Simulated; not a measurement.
# Cu2Ge3Mo: a trial structure relaxed, part 2 of 4

The task: take a trial cell of Cu2Ge3Mo to zero force and stress.

DFT PBE, scalar-relativistic, plane waves, PAW. Earlier steps stand in the parts before.

**3. A loose first relaxation**

Input file input.yaml:

```yaml
crystal:
  lattice:
    - [3.59724627, 0.0, 0.0]
    - [0.0, 3.59724627, 0.0]
    - [0.0, 0.0, 7.92507128]
  atoms:
    - { symbol: Cu, position: [0.0, 0.5, 0.73150003] }
    - { symbol: Cu, position: [0.5, 0.0, 0.26849997] }
    - { symbol: Ge, position: [0.0, 0.5, 0.38350001] }
    - { symbol: Ge, position: [0.5, 0.0, 0.61649999] }
    - { symbol: Ge, position: [0.5, 0.5, 0.0] }
    - { symbol: Mo, position: [0.0, 0.0, 0.0] }
basis:
  ecutwfc: 420
kpoints:
  mp_grid: { grid: [6, 6, 2] }
hamiltonian:
  xc: pbe
scf:
  occupations: { method: gaussian, width: 0.1 }
  lower_state_search: "off"
output:
  forces: true
  stress: true
  eigenvalues: true
relax:
  adjacent_minimum: "off"
  f_tol: 0.04
  max_steps: 70
  cell: { stress_tol: 0.4 }
```

On the command line:

```
$ dft run input.yaml --threads 1 --pin off --max-ram 2560MiB --backend cpu --events-out ev --progress --plain --runs-dir out
```

Log:

```text
Warning: RAYON_NUM_THREADS=1 ignored (pool sized by the plan → 1); use --threads N
Engine: dft, aarch64-unknown-linux-gnu
Pseudopotentials: kind: paw
Pseudopotential: Cu, paw, valence charge 19, recommended cutoff 420 eV (normal), Cu.paw
Pseudopotential: Ge, paw, valence charge 14, recommended cutoff 420 eV (normal), Ge.paw
Pseudopotential: Mo, paw, valence charge 14, recommended cutoff 420 eV (normal), Mo.paw
Functional definition: PBE
  parameter kappa = 0.804
  parameter beta = 0.06672455060314922
  exchange = pbe_x(kappa = kappa, mu = beta*pi^2/3)
  correlation = pbe_c(beta = beta)
Crystal: 6 atoms, lattice volume = 102.552 Å³
Basis set: ecut = 420 eV, 1995 PW (Γ), exchange–correlation on 50×50×108 points (8 copies of the dense FFT grid, shifted against one another)
Bands: 57, of which v1, the nominal top of the filled ones, is band 47 counted from 1 (46 counted from 0)
Symmetry: 8 space group operations
Space group: P-4m2 (ITA 115), of the structure as read, at distance tolerance 4.7e-5 Å
k-points: 20 of 72
Non-local potential: Cu, projectors of the file, l = 0: 3, l = 1: 2, l = 2: 3, l = 3: 1
Non-local potential: Ge, projectors of the file, l = 0: 2, l = 1: 2, l = 2: 3, l = 3: 1
Non-local potential: Mo, projectors of the file, l = 0: 3, l = 1: 2, l = 2: 2, l = 3: 1
PAW form: soft (Blöchl's): semilocal exchange-correlation on the pseudo side does not see the compensation charge
PAW one-centre angular grid: Cu, 590 points (default); XC on 64 Gauss nodes
PAW one-centre angular grid: Ge, 590 points (default); XC on 64 Gauss nodes
PAW one-centre angular grid: Mo, 590 points (default); XC on 64 Gauss nodes
Initial density: superposition of atomic densities (neutral atoms: chi_scale 0, normalization atom), corrected by the library's trained network
Initial wavefunctions: pseudopotential atomic-orbital guess
Functional: x = pbe(κ = 0.804, μ = 0.2195149727645171), c = pbe(β = 0.06672455060314922)
SCF iter   1: F=—  HF=-31089.713788 eV  |F-HF|=—  |Δ(HF+E_count)|=         —  Δρ=6.69e-3  dr2=2.56e-1  ethr=1.77e-3  ⟨swp⟩=5.8  Hψ=3710  notcnv=0  defer=5
preconditioner: auto → Kerker (q_TF=auto, 2.689 Å⁻¹)  [metal: Δε(μ)=0.081 eV  Ē_g=15.926 eV  σ=0.100 eV  W_gap=0.38  n_scr=38 (ndim 8)  ℏωp=30.7 eV  f_vac=0.000  D(μ)=3.66/eV (n_scr^D=30)]
SCF iter   2: F=—  HF=-31089.704841 eV  |F-HF|=—  |Δ(HF+E_count)|=   8.95e-3  Δρ=3.94e-3  dr2=1.10e-1  ethr=2.72e-4  ⟨swp⟩=1.0  Hψ=1320  notcnv=0  defer=5
SCF iter   3: F=—  HF=-31089.696126 eV  |F-HF|=—  |Δ(HF+E_count)|=   8.71e-3  Δρ=1.25e-3  dr2=6.09e-3  ethr=1.17e-4  ⟨swp⟩=1.2  Hψ=1085  notcnv=0  defer=5
SCF iter   4: F=—  HF=-31089.695391 eV  |F-HF|=—  |Δ(HF+E_count)|=   7.36e-4  Δρ=1.01e-3  dr2=1.14e-3  ethr=6.48e-6  ⟨swp⟩=2.1  Hψ=1465  notcnv=0  defer=5
SCF iter   5: F=—  HF=-31089.695123 eV  |F-HF|=—  |Δ(HF+E_count)|=   2.67e-4  Δρ=2.56e-4  dr2=7.01e-5  ethr=1.22e-6  ⟨swp⟩=2.5  Hψ=1797  notcnv=0  defer=5
SCF iter   6: F=—  HF=-31089.695154 eV  |F-HF|=—  |Δ(HF+E_count)|=   3.10e-5  Δρ=1.06e-4  dr2=1.29e-5  ethr=7.46e-8  ⟨swp⟩=2.0  Hψ=1764  notcnv=0  defer=6
SCF iter   7: F=—  HF=-31089.695149 eV  |F-HF|=—  |Δ(HF+E_count)|=   5.45e-6  Δρ=4.14e-5  dr2=2.04e-6  ethr=1.38e-8  ⟨swp⟩=2.0  Hψ=1776  notcnv=0  defer=6
SCF iter   8: F=—  HF=-31089.695149 eV  |F-HF|=—  |Δ(HF+E_count)|=   2.78e-7  Δρ=1.15e-5  dr2=1.46e-7  ethr=2.17e-9  ⟨swp⟩=2.1  Hψ=1725  notcnv=0  defer=6
SCF iter   9: F=-31089.695149 eV  HF=-31089.695149 eV  |F-HF|=7.32e-9  |Δ(HF+E_count)|=   1.05e-8  Δρ=3.50e-6  dr2=1.68e-8  ethr=1.06e-10  ⟨swp⟩=8.4  Hψ=4363  notcnv=0
SCF 1 converged in 9 iterations: F = -31089.695149 eV  dr2 = 1.68e-8
relax step   1: F+E_penalty+E_count = -31089.69514866 eV  Δ(F+E_penalty+E_count) = +0.000e0 eV  max|allowed force component| = 3.363e-1 eV/Å  Δτ_max = 0.0000 Å  P = -6.379 GPa  Ω = 102.552 Å³  (9 SCF iters, dr2 threshold 1.00e-7 eV, accepted)
Crystal: 6 atoms, lattice volume = 94.505 Å³
Basis set: ecut = 420 eV, 1845 PW (Γ), exchange–correlation on 50×50×108 points (8 copies of the dense FFT grid, shifted against one another)
Initial density: handed on by an earlier stage of this run
Initial wavefunctions: those handed on with the density
iter 1 solved again at ethr=3.95e-4 eV; its pass at ethr=3.10e-3 eV (dr2=3.71e-1 eV) is discarded
SCF iter   1: F=—  HF=-31090.021571 eV  |F-HF|=—  |Δ(HF+E_count)|=         —  Δρ=2.37e-2  dr2=3.75e-1  ethr=3.95e-4  ⟨swp⟩=1.6  Hψ=4845  notcnv=0
preconditioner: auto → Resta (q_TF=auto, 2.726 Å⁻¹)  ε∞=4.9  [insulator: Δε(μ)=0.107 eV  Ē_g=16.246 eV  σ=0.100 eV  W_gap=0.54  n_scr=38 (ndim 8)  ℏωp=32.0 eV  f_vac=0.000  D(μ)=3.01/eV (n_scr^D=16)  ε∞_Penn≈4.9]
SCF iter   2: F=—  HF=-31089.972902 eV  |F-HF|=—  |Δ(HF+E_count)|=   4.87e-2  Δρ=4.83e-3  dr2=2.04e-2  ethr=3.95e-4  ⟨swp⟩=2.0  Hψ=1609  notcnv=0
preconditioner: auto → Kerker (q_TF=auto, 2.726 Å⁻¹)  [metal: Δε(μ)=0.081 eV  Ē_g=16.296 eV  σ=0.100 eV  W_gap=0.43  n_scr=38 (ndim 8)  ℏωp=32.0 eV  f_vac=0.000  D(μ)=3.23/eV (n_scr^D=24)]
SCF iter   3: F=—  HF=-31089.966821 eV  |F-HF|=—  |Δ(HF+E_count)|=   6.08e-3  Δρ=3.47e-3  dr2=1.14e-2  ethr=2.17e-5  ⟨swp⟩=2.0  Hψ=1534  notcnv=0
SCF iter   4: F=—  HF=-31089.965198 eV  |F-HF|=—  |Δ(HF+E_count)|=   1.62e-3  Δρ=6.65e-4  dr2=4.05e-4  ethr=1.21e-5  ⟨swp⟩=2.0  Hψ=1314  notcnv=0
SCF iter   5: F=—  HF=-31089.965380 eV  |F-HF|=—  |Δ(HF+E_count)|=   1.82e-4  Δρ=2.33e-4  dr2=3.01e-5  ethr=4.31e-7  ⟨swp⟩=2.0  Hψ=1909  notcnv=0
SCF iter   6: F=—  HF=-31089.965336 eV  |F-HF|=—  |Δ(HF+E_count)|=   4.37e-5  Δρ=9.53e-5  dr2=9.36e-6  ethr=3.20e-8  ⟨swp⟩=2.0  Hψ=1782  notcnv=0
SCF iter   7: F=—  HF=-31089.965341 eV  |F-HF|=—  |Δ(HF+E_count)|=   5.19e-6  Δρ=3.17e-5  dr2=1.08e-6  ethr=9.96e-9  ⟨swp⟩=2.0  Hψ=1521  notcnv=0
SCF iter   8: F=-31089.965341 eV  HF=-31089.965341 eV  |F-HF|=6.86e-8  |Δ(HF+E_count)|=   2.03e-7  Δρ=9.26e-6  dr2=1.09e-7  ethr=6.38e-10  ⟨swp⟩=7.7  Hψ=4719  notcnv=0
SCF 2 converged in 8 iterations: F = -31089.965341 eV  dr2 = 1.09e-7
relax step   2: F+E_penalty+E_count = -31089.96534118 eV  Δ(F+E_penalty+E_count) = -2.702e-1 eV  max|allowed force component| = 4.774e-1 eV/Å  Δτ_max = 0.0727 Å  P = +0.662 GPa  Ω = 94.505 Å³  energy of the carried Pulay correction = +2.583e-3 eV  (8 SCF iters, dr2 threshold 6.00e-7 eV, accepted)
Crystal: 6 atoms, lattice volume = 91.387 Å³
Basis set: ecut = 420 eV, 1779 PW (Γ), exchange–correlation on 50×50×108 points (8 copies of the dense FFT grid, shifted against one another)
iter 1 solved again at ethr=2.03e-4 eV; its pass at ethr=3.10e-3 eV (dr2=1.91e-1 eV) is discarded
SCF iter   1: F=—  HF=-31090.257142 eV  |F-HF|=—  |Δ(HF+E_count)|=         —  Δρ=1.77e-2  dr2=1.91e-1  ethr=2.03e-4  ⟨swp⟩=1.8  Hψ=6081  notcnv=0
preconditioner: auto → Kerker (q_TF=auto, 2.741 Å⁻¹)  [metal: Δε(μ)=0.066 eV  Ē_g=16.471 eV  σ=0.100 eV  W_gap=0.36  n_scr=38 (ndim 8)  ℏωp=32.5 eV  f_vac=0.000  D(μ)=3.41/eV (n_scr^D=28)]
SCF iter   2: F=—  HF=-31090.219256 eV  |F-HF|=—  |Δ(HF+E_count)|=   3.79e-2  Δρ=8.95e-3  dr2=6.94e-2  ethr=2.03e-4  ⟨swp⟩=2.0  Hψ=1320  notcnv=0
SCF iter   3: F=—  HF=-31090.204324 eV  |F-HF|=—  |Δ(HF+E_count)|=   1.49e-2  Δρ=4.64e-3  dr2=1.78e-2  ethr=7.39e-5  ⟨swp⟩=2.0  Hψ=2156  notcnv=0
SCF iter   4: F=—  HF=-31090.200185 eV  |F-HF|=—  |Δ(HF+E_count)|=   4.14e-3  Δρ=1.37e-3  dr2=2.75e-3  ethr=1.89e-5  ⟨swp⟩=2.0  Hψ=1502  notcnv=0
SCF iter   5: F=—  HF=-31090.199807 eV  |F-HF|=—  |Δ(HF+E_count)|=   3.78e-4  Δρ=2.20e-4  dr2=8.19e-5  ethr=2.92e-6  ⟨swp⟩=2.2  Hψ=1763  notcnv=0
SCF iter   6: F=—  HF=-31090.199735 eV  |F-HF|=—  |Δ(HF+E_count)|=   7.22e-5  Δρ=1.14e-4  dr2=3.26e-5  ethr=8.71e-8  ⟨swp⟩=2.0  Hψ=1891  notcnv=0
SCF iter   7: F=—  HF=-31090.199735 eV  |F-HF|=—  |Δ(HF+E_count)|=   1.55e-8  Δρ=1.14e-4  dr2=9.72e-6  ethr=3.46e-8  ⟨swp⟩=2.0  Hψ=1983  notcnv=0
SCF iter   8: F=—  HF=-31090.199730 eV  |F-HF|=—  |Δ(HF+E_count)|=   5.09e-6  Δρ=1.71e-5  dr2=5.21e-7  ethr=6.38e-10  ⟨swp⟩=5.8  Hψ=6424  notcnv=0
SCF iter   9: F=-31090.199730 eV  HF=-31090.199730 eV  |F-HF|=2.04e-8  |Δ(HF+E_count)|=   2.78e-7  Δρ=7.40e-6  dr2=6.14e-8  ethr=5.54e-10  ⟨swp⟩=5.2  Hψ=4350  notcnv=0
SCF 3 converged in 9 iterations: F = -31090.199730 eV  dr2 = 6.14e-8
relax step   3: F+E_penalty+E_count = -31090.19973044 eV  Δ(F+E_penalty+E_count) = -2.344e-1 eV  max|allowed force component| = 2.533e-1 eV/Å  Δτ_max = 0.1950 Å  P = +2.895 GPa  Ω = 91.387 Å³  energy of the carried Pulay correction = +3.641e-3 eV  (9 SCF iters, dr2 threshold 6.00e-7 eV, accepted)
[... 13 lines left out ...]
relax step   4: F+E_penalty+E_count = -31090.36609661 eV  Δ(F+E_penalty+E_count) = -1.664e-1 eV  max|allowed force component| = 1.912e-1 eV/Å  Δτ_max = 0.1828 Å  P = +3.003 GPa  Ω = 90.814 Å³  energy of the carried Pulay correction = +3.840e-3 eV  (8 SCF iters, dr2 threshold 6.00e-7 eV, accepted)
[... 13 lines left out ...]
relax step   5: F+E_penalty+E_count = -31090.37758731 eV  Δ(F+E_penalty+E_count) = -1.149e-2 eV  max|allowed force component| = 8.671e-2 eV/Å  Δτ_max = 0.0229 Å  P = -1.593 GPa  Ω = 94.003 Å³  energy of the carried Pulay correction = +2.751e-3 eV  (8 SCF iters, dr2 threshold 6.00e-7 eV, accepted)
[... 11 lines left out ...]
relax step   6: F+E_penalty+E_count = -31090.38798161 eV  Δ(F+E_penalty+E_count) = -1.039e-2 eV  max|allowed force component| = 2.679e-2 eV/Å  Δτ_max = 0.0091 Å  P = +0.038 GPa  Ω = 92.752 Å³  energy of the carried Pulay correction = +3.174e-3 eV  (7 SCF iters, dr2 threshold 6.00e-7 eV, accepted)
Basis set: ecut = 420 eV, 1799 PW (Γ), exchange–correlation on 50×50×96 points (8 copies of the dense FFT grid, shifted against one another)
Initial wavefunctions: pseudopotential atomic-orbital guess (no wavefunctions were taken with the density)
iter 1 solved again at ethr=5.54e-8 eV; its pass at ethr=3.10e-3 eV (dr2=5.20e-5 eV) is discarded
SCF iter   1: F=—  HF=-31090.381066 eV  |F-HF|=—  |Δ(HF+E_count)|=         —  Δρ=1.08e-3  dr2=3.15e-5  ethr=5.54e-8  ⟨swp⟩=3.1  Hψ=6798  notcnv=0
preconditioner: auto → Kerker (q_TF=auto, 2.734 Å⁻¹)  [metal: Δε(μ)=0.043 eV  Ē_g=16.372 eV  σ=0.100 eV  W_gap=0.23  n_scr=36 (ndim 8)  ℏωp=32.3 eV  f_vac=0.000  D(μ)=3.64/eV (n_scr^D=36)]
SCF iter   2: F=—  HF=-31090.383881 eV  |F-HF|=—  |Δ(HF+E_count)|=   2.81e-3  Δρ=5.72e-4  dr2=2.35e-5  ethr=3.35e-8  ⟨swp⟩=2.3  Hψ=1963  notcnv=0
SCF iter   3: F=—  HF=-31090.384836 eV  |F-HF|=—  |Δ(HF+E_count)|=   9.55e-4  Δρ=1.10e-4  dr2=5.90e-7  ethr=2.50e-8  ⟨swp⟩=2.0  Hψ=1322  notcnv=0
SCF iter   4: F=—  HF=-31090.384868 eV  |F-HF|=—  |Δ(HF+E_count)|=   3.14e-5  Δρ=9.79e-6  dr2=3.72e-8  ethr=6.27e-10  ⟨swp⟩=2.0  Hψ=2085  notcnv=0
SCF iter   5: F=—  HF=-31090.384868 eV  |F-HF|=—  |Δ(HF+E_count)|=   2.11e-7  Δρ=7.26e-6  dr2=2.12e-8  ethr=3.96e-11  ⟨swp⟩=2.0  Hψ=2084  notcnv=0
SCF iter   6: F=—  HF=-31090.384868 eV  |F-HF|=—  |Δ(HF+E_count)|=   2.54e-8  Δρ=2.36e-6  dr2=1.59e-9  ethr=4.09e-12  ⟨swp⟩=2.0  Hψ=4009  notcnv=0
SCF iter   7: F=-31090.384868 eV  HF=-31090.384868 eV  |F-HF|=3.67e-10  |Δ(HF+E_count)|=   5.53e-9  Δρ=6.41e-7  dr2=3.82e-10  ethr=1.69e-12  ⟨swp⟩=4.0  Hψ=3547  notcnv=0
SCF 7 converged in 7 iterations: F = -31090.384868 eV  dr2 = 3.82e-10
relax step   7: F+E_penalty+E_count = -31090.38486786 eV  Δ(F+E_penalty+E_count) = +3.114e-3 eV  max|allowed force component| = 2.750e-2 eV/Å  Δτ_max = 0.0000 Å  P = +0.038 GPa  Ω = 92.752 Å³  stress off target by 3.14e-1 GPa  SCF on the basis re-selected at this cell (its energy is not comparable with the rows above)  (7 SCF iters)
basis re-selected at this cell: Δ(F+E_penalty+E_count) = +3.114e-3 eV, ΔP = -0.000 GPa vs the last step (what re-selecting the basis moved, of the pressure what is left beyond the Pulay correction that the steps carried, after the strain that the cell walked since its last selection, with what the two solves' SCF thresholds leave and, on support functions, any second-order correction that the steps lacked; it is no measure of the basis error at this ecutwfc). The dense FFT grid was sized anew with the basis: this SCF ran on 25×25×48 points, the steps before it on 25×25×54, so part of this shift can come from that change (see relax.cell in the input reference). This SCF's stress stands 3.14e-1 GPa from its target on what of the cell is left free (relax.cell.stress_tol is 4.00e-1 GPa) and its largest allowed force component is 2.75e-2 eV/Å (relax.f_tol is 4.00e-2 eV/Å): within both
SCF converged after 7 iterations
Free energy (F): -31090.384868 eV
Harris-Foulkes:  -31090.384868 eV  (|F-HF|=3.67e-10)
Internal energy: -31090.366661 eV  (E = F + TS)
E sigma→0 (E₀):  -31090.375764 eV
Entropy (-TS):   -0.018207 eV (-3.035 meV/atom)
Fermi energy:    14.776819 eV
--- Per-component energies (eV) ---
  E_band       = -1142.587012
  E_kinetic    = 1375.679306
  E_local      = -16211.833213  (includes V_loc(G=0)·N_el)
  E_nonlocal   = 2178.397463
  E_hartree    = 7076.915123
  E_xc         = -589.724081
  E_vxc        = -654.559481  (∫ρ·V_xc dr)
  E_paw        = -12585.670769  (= ΣΔE_a)
  E_vpaw       = -1984.101703  (= ΣTr[D̂ρ^β])
  E_aug_tail   = 0.001356  (compensation charges beyond the density's cutoff)
  E_ewald      = -12334.131846
  E_smearing   = -0.018207  (= −TS)
  E_closure    = -0.000000  (closes the sum)
  Σ components = -31090.384868   (vs F -31090.384868, Δ=0.00e0)
--- Forces (eV/Å), atoms counted from 1 ---
  atom   1  Cu     0.00000000    -0.00000000     0.02750096
  atom   2  Cu     0.00000000    -0.00000000    -0.02750096
  atom   3  Ge     0.00000000    -0.00000000    -0.01611300
  atom   4  Ge     0.00000000    -0.00000000     0.01611300
  atom   5  Ge    -0.00000000     0.00000000     0.00000000
  atom   6  Mo    -0.00000000     0.00000000    -0.00000000
  max |Σ_I F_I| component: 2.43e-17 eV/Å
--- Stress (GPa, compression-positive) ---
       -0.100180       0.000000      -0.000000
        0.000000      -0.100180       0.000000
       -0.000000       0.000000       0.314176
  P = ⅓ Tr σ = 0.0379 GPa (0.379 kbar)
--- Band table (eV; the first three rows and the last of 20) ---
  k-point 0: bands = ["-98.2321", "-98.2321", "-55.6396", "-55.6396", "-55.5913", "-55.5913", "-55.5907", "-55.5904", "-46.3493", "-20.5508", "-20.5508", "-20.2911", "-10.1637", "-10.1220", "-10.1220", "-10.0742", "-10.0465", "-9.7808", "-9.7800", "-9.7710", "-9.7636", "-9.7589", "-9.7589", "-9.7469", "-9.7464", "-9.7309", "-9.7309", "2.3499", "5.2562", "5.6015", "10.6124", "10.8127", "11.1472", "11.2885", "11.2951", "11.2951", "11.4028", "11.4028", "11.4950", "11.6052", "11.9900", "13.3813", "13.3813", "13.4425", "13.6817", "13.6817", "14.0607", "14.6279", "16.6331", "17.1622", "17.1622", "17.3510", "18.0546", "18.0546", "19.1348", "20.1945", "20.6114"]
  k-point 1: bands = ["-98.2322", "-98.2321", "-55.6396", "-55.6396", "-55.5913", "-55.5913", "-55.5907", "-55.5904", "-46.3493", "-20.5508", "-20.5508", "-20.2911", "-10.1637", "-10.1221", "-10.1221", "-10.0742", "-10.0463", "-9.7811", "-9.7806", "-9.7715", "-9.7632", "-9.7574", "-9.7574", "-9.7483", "-9.7444", "-9.7323", "-9.7323", "2.7999", "3.6392", "7.3480", "10.0496", "10.9696", "11.1474", "11.2944", "11.2944", "11.4241", "11.4525", "11.4525", "11.5408", "11.5576", "12.2225", "12.2744", "12.9074", "12.9074", "14.0624", "14.3107", "14.3107", "14.6203", "16.6052", "16.6052", "17.0787", "18.4556", "18.4813", "18.4813", "18.5918", "19.6629", "20.0489"]
  k-point 2: bands = ["-98.2321", "-98.2321", "-55.6397", "-55.6396", "-55.5914", "-55.5913", "-55.5907", "-55.5904", "-46.3486", "-20.5669", "-20.5510", "-20.2898", "-10.1609", "-10.1220", "-10.1218", "-10.0673", "-10.0422", "-9.7801", "-9.7772", "-9.7712", "-9.7655", "-9.7602", "-9.7572", "-9.7461", "-9.7434", "-9.7324", "-9.7312", "2.6558", "5.4415", "5.8616", "10.0744", "10.8086", "10.8726", "11.0926", "11.1516", "11.2195", "11.2917", "11.3631", "11.4906", "11.5302", "11.8736", "12.6445", "12.7890", "12.9391", "13.6610", "13.8678", "14.6720", "14.8623", "16.3403", "16.4938", "17.6298", "18.0409", "18.3226", "18.9302", "19.9655", "20.7873", "21.1946"]
  k-point 19: bands = ["-98.2321", "-98.2321", "-55.6401", "-55.6399", "-55.5917", "-55.5916", "-55.5905", "-55.5905", "-46.3442", "-20.6020", "-20.6020", "-20.2801", "-10.1586", "-10.1245", "-10.1245", "-10.0724", "-10.0179", "-9.7774", "-9.7774", "-9.7735", "-9.7661", "-9.7661", "-9.7548", "-9.7449", "-9.7306", "-9.7306", "-9.7279", "5.1416", "6.3786", "6.3786", "9.8706", "10.1545", "10.1545", "10.5629", "10.7022", "10.9882", "11.6561", "11.7840", "11.7840", "11.9317", "11.9635", "11.9635", "12.2878", "12.2878", "12.2914", "12.7740", "12.7740", "14.0203", "15.2566", "15.6381", "16.4850", "16.4850", "17.2622", "17.6439", "20.0216", "20.0216", "20.6168"]
--- Relaxed structure (6 steps of the walk, 6 accepted, 1 SCFs on fresh bases) ---
  F+E_penalty+E_count = -31090.38486786 eV   max|allowed force component| = 2.750e-2 eV/Å   (the final SCF, on the basis selected at the relaxed cell)
  cell:  # Å, volume = 92.7521 Å³
    - [3.6907002352850498, 2.960234705372165e-34, 1.6281290879546906e-33]
    - [2.960234705372165e-34, 3.6907002352850498, 0.0]
    - [3.586921246590747e-33, 0.0, 6.809356719403354]
  atoms:
    - { symbol: Cu, position: [-1.2269355847820398e-35, 0.49999999999999994, 0.6945225038034384] }
    - { symbol: Cu, position: [0.49999999999999994, -5.345529420184391e-51, 0.3054774961965615] }
    - { symbol: Ge, position: [3.4409966173205027e-33, 0.49999999999999994, 0.329069356262695] }
    - { symbol: Ge, position: [0.49999999999999994, -5.345529420184391e-51, 0.670930643737305] }
    - { symbol: Ge, position: [0.49999999999999994, 0.49999999999999994, -4.377811668027816e-19] }
    - { symbol: Mo, position: [-4.215081431719346e-33, -3.412616740425505e-86, -4.377811668027816e-19] }
```

Wall time 90 s (1 thread of Arm Neoverse V2, shared host); peak memory 0.41 GiB.

Relaxation path:

```csv
step,E - E(step 1) (eV/cell),largest force component (eV/Å),pressure (GPa),volume (Å³)
1,0.0000,0.3363,-6.38,102.55
2,-0.2702,0.4774,0.66,94.50
3,-0.5046,0.2533,2.90,91.39
4,-0.6709,0.1912,3.00,90.81
5,-0.6824,0.0867,-1.59,94.00
6,-0.6928,0.0268,0.04,92.75
7,-0.6897,0.0275,0.04,92.75
```

Step 1 is the start. Step 7 repeats the geometry before it on a plane-wave basis chosen anew for that cell, so its energy need not be comparable with the rows above.

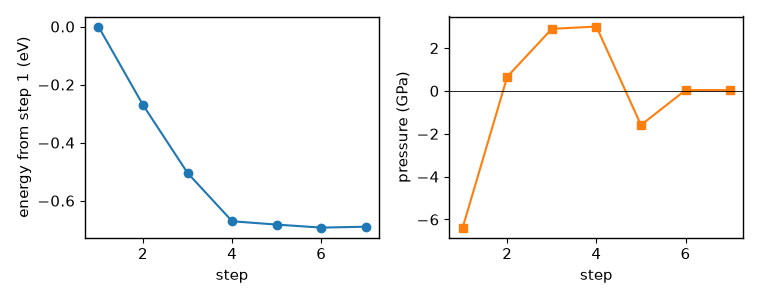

Energy and pressure along the relaxation.

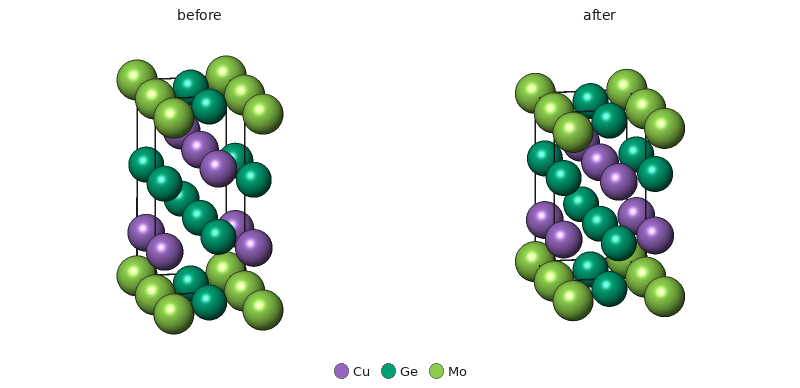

Before and after, at one scale.

|  | before | after | change |
| --- | --- | --- | --- |
| a (Å) | 3.597 | 3.691 | +2.6 % |
| b (Å) | 3.597 | 3.691 | +2.6 % |
| c (Å) | 7.925 | 6.809 | -14.1 % |
| volume (Å³/atom) | 17.09 | 15.46 | -9.6 % |
| shortest distance (Å) | 2.544 | 2.489 | -2.2 % |
| space group (0.01 Å) | P-4m2 | P-4m2 | same |

Forces and stress were held to the start's 8 operations: a distortion of lower symmetry was not tested.

(Continued in part 3 of 4.)
